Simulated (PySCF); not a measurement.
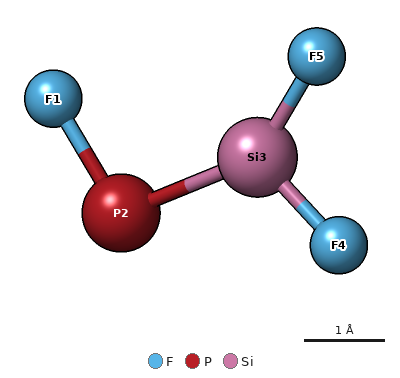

This is the input geometry for a relaxation of SiPF3. The picture is a ball-and-stick view, seen at a tilt.

The start comes from GFN2-xTB. Its atoms were then displaced at random by about 0.01 Å.

The calculation used PBE0-D3(BJ)/def2-SVP geometry optimisation, gas phase (PySCF).

```xyz
5

F     2.2459   -0.6272    0.5738
P     1.3957   -0.1611   -0.8044
Si   -0.5449    0.1167   -0.0213
F    -1.6088    0.5688   -1.0609
F    -1.4544    0.0689    1.2749
```

What does the optimiser find from here?

Answer. The largest move after the best rigid fit is that of F5, 0.27 Å. Largest moves by element: F 0.27 Å, Si 0.11 Å, P 0.04 Å. Near-neighbour distances that change, for instance: Si3–F4 1.555 → 1.605 Å, F1–P2 1.685 → 1.645 Å, Si3–F5 1.584 → 1.603 Å, P2–Si3 2.111 → 2.097 Å. Among the angles between lasting bonds that change: P2–Si3–F5 145.8° → 131.0°, F4–Si3–F5 99.4° → 107.1°, P2–Si3–F4 114.8° → 121.9°. The energy falls by 0.202 eV in 6 geometry steps.

Step by step:

```tsv
step	E − E(0), eV
0	0.0000
1	-0.1872
2	-0.1949
3	-0.2002
4	-0.2015
5	-0.2022
6	-0.2024
```

Final geometry:

```xyz
5

F     2.0734   -0.6054    0.6641
P     1.4203   -0.1737   -0.7829
Si   -0.5457    0.1423   -0.1244
F    -1.7121    0.6043   -1.1261
F    -1.2023   -0.0015    1.3313
```

After the run, drawn alike:

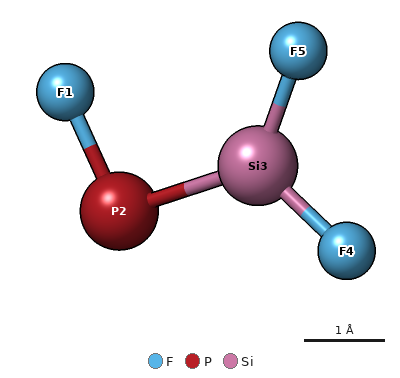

Time and hardware: the PBE0-D3(BJ)/def2-SVP geometry optimisation behind this (5 atoms in its input) took 12 s on one thread of Arm Neoverse V1, with a peak memory of 0.33 GiB. The host was shared, so the time is rough.
